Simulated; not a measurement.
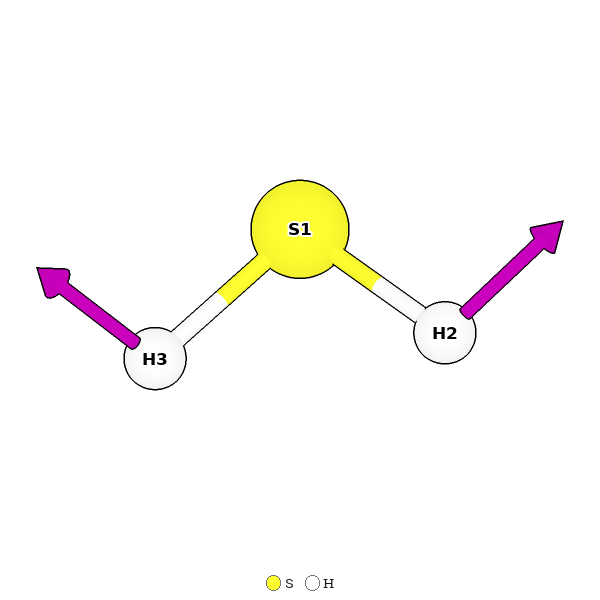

The arrows show one normal mode. Harmonic vibrations computed with RKS PBE0-D4/def2-TZVP at a stationary point of the same level.

### Describe the motion.

Mostly H–S–H bending.

### At what wavenumber does it lie?

1209 cm⁻¹; it is mode 1 of 3 counted from the lowest.

The PBE0-D4/def2-TZVP vibrational analysis behind this (3 atoms in its input) took 0.65 s (wall time) on 8 threads of Arm Neoverse V1. The host was shared, so the time is rough. The program was a development build.
